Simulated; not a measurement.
# AlClF2H2: two geometries relaxed

Are the two ends of the reaction (ligand exchange) separate minima, and which lies lower? Each is relaxed from a guess. Meant to form: Al1–Cl5, H6–H2; to break: Al1–H2, H6–Cl5. The start is a guess near the saddle point, from which both ends are pulled out.

All numbers below are computed with an electronic-structure code (RKS LDA/def2-SVP).

## (1) The starting structure

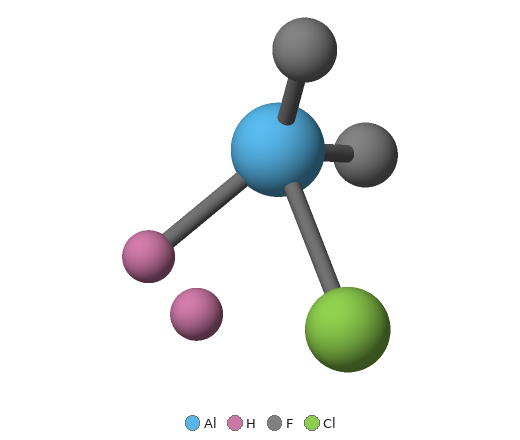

Start, viewed from a free direction; aluminium blue, hydrogen pink, fluorine grey, chlorine green.

As a file:

```xyz
6

Al    0.0000    0.0000    0.0000
H     0.0000    0.0000    1.9100
F     1.4635    0.0000   -0.8450
F    -1.4635    0.0000   -0.8450
Cl    0.1058   -2.3986    0.7978
H     0.0433   -0.9822    1.9502
```

## (2) Pulling towards end A

Springs on the bonds that form and break draw the guess towards this end; the thresholds are loose.

Input file input.yaml:

```yaml
crystal:
  periodic: [false, false, false]
  atoms:
    - { symbol: Al, position_ang: [0.0, 0.0, 0.0] }
    - { symbol: H, position_ang: [0.0, 0.0, 1.91] }
    - { symbol: F, position_ang: [1.4635, 0.0, -0.845] }
    - { symbol: F, position_ang: [-1.4635, 0.0, -0.845] }
    - { symbol: Cl, position_ang: [0.1058, -2.3986, 0.7978] }
    - { symbol: H, position_ang: [0.0433, -0.9822, 1.9502] }
basis:
  gaussian: { orbitals: def2-SVP }
hamiltonian:
  xc: lda
relax:
  f_tol: 0.15
  max_steps: 25
  restrain:
    - { distance: [0, 4], at: 3.43, k: 30.0 }
    - { distance: [5, 1], at: 1.86, k: 30.0 }
    - { distance: [0, 1], at: 1.56, k: 30.0 }
    - { distance: [5, 4], at: 1.37, k: 30.0 }
```

On the command line:

```
$ dft run input.yaml --threads 1 --pin off --max-ram 2048MiB --backend cpu --events-out ev --progress --plain --runs-dir out
```

The program printed, cut to the lines that bear on the results:

```text
Warning: RAYON_NUM_THREADS=1 ignored (pool sized by the plan → 1); use --threads N
[...]
Functional definition: SPW92
[...]
800 factors; their error is unknown
[...]
mean field -24474.40830215 eV, -899.4179157543 hartree, gradient 4.4e-5 eV, S^2 0.000000; 0 other end points of the search recorded, 0 dependent functions left out
[...]
reference -24474.40833756 eV, -899.4179170554 hartree; 25, 25 occupied and 49, 49 virtual orbitals, 800 factors
relax step   1: F+E_penalty+E_count = -24474.40830215 eV  Δ(F+E_penalty+E_count) = +0.000e0 eV  max|allowed force component| = 3.350e0 eV/Å  E_restraint = 28.63191687 eV  max|allowed force component, restraints' pulls added| = 3.685e1 eV/Å  Δτ_max = 0.0000 Å  (26 SCF iters, accepted)
[...]
relax step   3: F+E_penalty+E_count = -24474.40418658 eV  Δ(F+E_penalty+E_count) = -2.172e-1 eV  max|allowed force component| = 2.371e0 eV/Å  E_restraint = 3.70561123 eV  max|allowed force component, restraints' pulls added| = 1.171e1 eV/Å  Δτ_max = 0.1978 Å  (31 SCF iters, accepted)
[...]
relax step   5: F+E_penalty+E_count = -24474.75011872 eV  Δ(F+E_penalty+E_count) = -1.885e-1 eV  max|allowed force component| = 1.366e0 eV/Å  E_restraint = 0.03986278 eV  max|allowed force component, restraints' pulls added| = 9.059e-1 eV/Å  Δτ_max = 0.2000 Å  (31 SCF iters, accepted)
[...]
relax step   8: F+E_penalty+E_count = -24474.80629601 eV  Δ(F+E_penalty+E_count) = -3.836e-3 eV  max|allowed force component| = 1.195e0 eV/Å  E_restraint = 0.00946822 eV  max|allowed force component, restraints' pulls added| = 4.550e-1 eV/Å  Δτ_max = 0.0934 Å  (27 SCF iters, accepted)
[...]
relax step   9: F+E_penalty+E_count = -24474.81103221 eV  Δ(F+E_penalty+E_count) = -4.736e-3 eV  max|allowed force component| = 1.046e0 eV/Å  E_restraint = 0.01225789 eV  max|allowed force component, restraints' pulls added| = 1.001e-1 eV/Å  Δτ_max = 0.0793 Å  (26 SCF iters, accepted)
  distance Al 0 - Cl 4 = 3.4170 Å
  distance H 5 - H 1 = 1.8599 Å
  distance Al 0 - H 1 = 1.5684 Å
  distance H 5 - Cl 4 = 1.3460 Å
800 factors; their error is unknown
mean field -24474.81103221 eV, -899.4327158109 hartree, gradient 1.3e-5 eV, S^2 0.000000; 1 other end points of the search recorded, 0 dependent functions left out
[...]
reference -24474.81106959 eV, -899.4327171846 hartree; 25, 25 occupied and 49, 49 virtual orbitals, 800 factors
Total energy: -24474.81106959 eV, -899.4327171846 hartree
Atom 0 at     0.016772     0.236994    -0.062344 Å, force     0.007217    -0.318892    -0.141082 eV/Å
Atom 1 at     0.048064     0.218631     1.505608 Å, force     0.002030     0.030220     0.240079 eV/Å
Atom 2 at     1.416242     0.394237    -0.923096 Å, force    -0.044415    -0.004507     0.028308 eV/Å
Atom 3 at    -1.425746     0.214990    -0.862650 Å, force     0.031356     0.013199     0.008929 eV/Å
Atom 4 at     0.069770    -2.847734     1.406513 Å, force    -0.032171     1.046086     0.143204 eV/Å
Atom 5 at     0.023999    -1.597918     1.903969 Å, force     0.035983    -0.766106    -0.279439 eV/Å
Dipole moment:     0.000393     0.179158     0.363782 e Å
```

It took 13 s on 1 thread of Arm Neoverse V2, shared host; peak memory 0.13 GiB.

The steps of the relaxation:

| step | energy from step 1 (eV) | largest force component (eV/Å) |
| --- | --- | --- |
| 1 | 0.0000 | 3.3505 |
| 2 | 0.2213 | 2.4349 |
| 3 | 0.0041 | 2.3709 |
| 4 | -0.1533 | 2.0820 |
| 5 | -0.3418 | 1.3664 |
| 6 | -0.3942 | 0.9773 |
| 7x | -0.3911 | 1.3321 |
| 8 | -0.3980 | 1.1946 |
| 9 | -0.4027 | 1.0461 |

Step 1 is the start. 1 step was tried and not accepted (marked x). Energies and forces in the table leave out the springs, which the log lists apart; the run stops on the force with the springs' pull added.

After: Bond lengths: Al1–H2 1.568 Å, Al1–F3 1.650 Å, Al1–F4 1.650 Å, Cl5–H6 1.346 Å. Angles: H2–Al1–F3 120.4°, H2–Al1–F4 120.1°, F3–Al1–F4 119.3°.

Pairs that crossed the distance rule for bonds on the way: came closer Al1–H2, Cl5–H6; moved apart Al1–Cl5.

## (3) End point A

It starts where the restrained run ended.

Input file input.yaml:

```yaml
crystal:
  periodic: [false, false, false]
  atoms:
    - { symbol: Al, position_ang: [0.016772, 0.236994, -0.062344] }
    - { symbol: H, position_ang: [0.048064, 0.218631, 1.505608] }
    - { symbol: F, position_ang: [1.416242, 0.394237, -0.923096] }
    - { symbol: F, position_ang: [-1.425746, 0.21499, -0.86265] }
    - { symbol: Cl, position_ang: [0.06977, -2.847734, 1.406513] }
    - { symbol: H, position_ang: [0.023999, -1.597918, 1.903969] }
basis:
  gaussian: { orbitals: def2-SVP }
hamiltonian:
  xc: lda
relax:
  f_tol: 0.03
  max_steps: 50
```

On the command line:

```
$ dft run input.yaml --threads 1 --pin off --max-ram 2048MiB --backend cpu --events-out ev --progress --plain --runs-dir out
```

The program printed, cut to the lines that bear on the results:

```text
Warning: RAYON_NUM_THREADS=1 ignored (pool sized by the plan → 1); use --threads N
[...]
[... 1 set-up line as earlier in the session ...]
[...]
800 factors; their error is unknown
[...]
mean field -24474.81102532 eV, -899.4327155576 hartree, gradient 3.4e-5 eV, S^2 0.000000; 0 other end points of the search recorded, 0 dependent functions left out
[...]
reference -24474.81106258 eV, -899.4327169270 hartree; 25, 25 occupied and 49, 49 virtual orbitals, 800 factors
relax step   1: F+E_penalty+E_count = -24474.81102532 eV  Δ(F+E_penalty+E_count) = +0.000e0 eV  max|allowed force component| = 1.046e0 eV/Å  Δτ_max = 0.0000 Å  (24 SCF iters, accepted)
[...]
relax step   6: F+E_penalty+E_count = -24475.18520272 eV  Δ(F+E_penalty+E_count) = -3.566e-2 eV  max|allowed force component| = 4.797e-1 eV/Å  Δτ_max = 0.0800 Å  (26 SCF iters, accepted)
[...]
800 factors; their error is unknown
[...]
mean field -24476.27112952 eV, -899.4863733974 hartree, gradient 2.4e-5 eV, S^2 0.000000; 1 other end points of the search recorded, 0 dependent functions left out
[...]
reference -24476.27116451 eV, -899.4863746832 hartree; 25, 25 occupied and 49, 49 virtual orbitals, 800 factors
Total energy: -24476.27116451 eV, -899.4863746832 hartree
Atom 0 at     0.022004    -0.669682    -0.104897 Å, force     0.002644    -0.000768    -0.003162 eV/Å
Atom 1 at     0.011817     0.281632     1.723609 Å, force     0.000304    -0.000442     0.008045 eV/Å
Atom 2 at     1.406403     0.134292    -0.498071 Å, force    -0.003378    -0.010002     0.000103 eV/Å
Atom 3 at    -1.417426     0.044945    -0.471591 Å, force     0.001016    -0.007514    -0.000400 eV/Å
Atom 4 at     0.089685    -2.680752     0.401074 Å, force    -0.000068     0.020643    -0.002656 eV/Å
Atom 5 at     0.036618    -0.491236     1.917876 Å, force    -0.000518    -0.001917    -0.001930 eV/Å
Dipole moment:     0.003105     0.032981     0.400752 e Å
```

Wall time 29 s (1 thread of Arm Neoverse V2, shared host); peak memory 0.13 GiB.

Step by step:

| step | energy from step 1 (eV) | largest force component (eV/Å) |
| --- | --- | --- |
| 1 | 0.0000 | 1.0461 |
| 2 | -0.0995 | 0.6106 |
| 3 | -0.2130 | 0.6691 |
| 4 | -0.3310 | 0.6696 |
| 5 | -0.3385 | 0.8732 |
| 6 | -0.3742 | 0.4797 |
| 7 | -0.3896 | 0.1591 |
| 8 | -0.3956 | 0.1176 |
| 9 | -0.3988 | 0.1865 |
| 10 | -0.4660 | 0.6419 |
| 11 | -0.6343 | 0.9306 |
| 12 | -0.9464 | 1.3683 |
| 13 | -0.9579 | 5.2365 |
| 14 | -1.4298 | 0.3833 |
| 15 | -1.4323 | 0.8567 |
| 16x | -1.2958 | 2.9776 |
| 17 | -1.4487 | 0.3951 |
| 18 | -1.4487 | 0.1510 |
| 19 | -1.4576 | 0.1456 |
| 20 | -1.4601 | 0.0206 |

Step 1 is the start. 1 step was tried and not accepted (marked x).

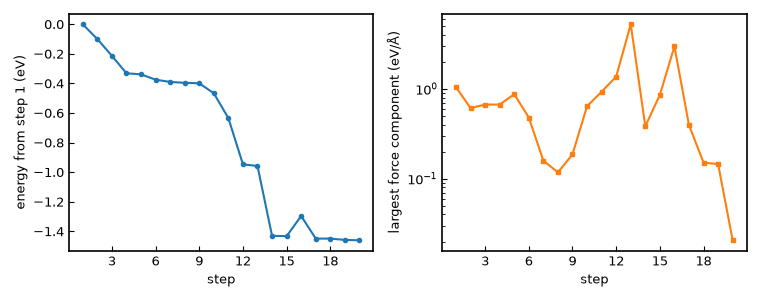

Energy and largest force along the relaxation.

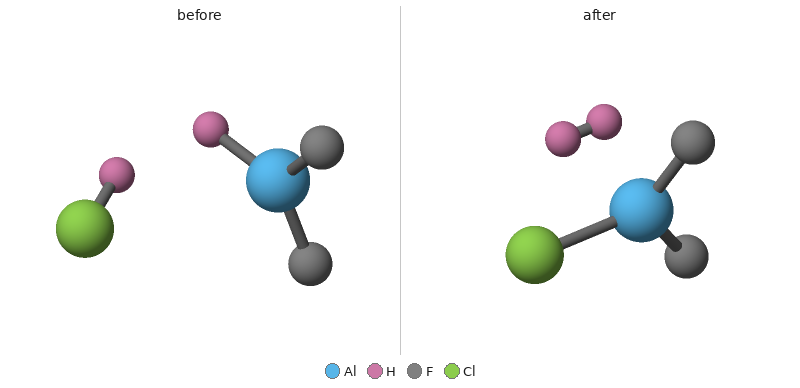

The structure before (left) and after (right), drawn at the same scale.

After: Bond lengths: Al1–F3 1.648 Å, Al1–F4 1.648 Å, Al1–Cl5 2.075 Å. Angles: F3–Al1–F4 118.0°, F3–Al1–Cl5 120.2°, F4–Al1–Cl5 120.2°.

Pairs that crossed the distance rule for bonds on the way: came closer Al1–Cl5, H2–H6; moved apart Al1–H2, Cl5–H6.

(Part 1 of 2 ends here.)
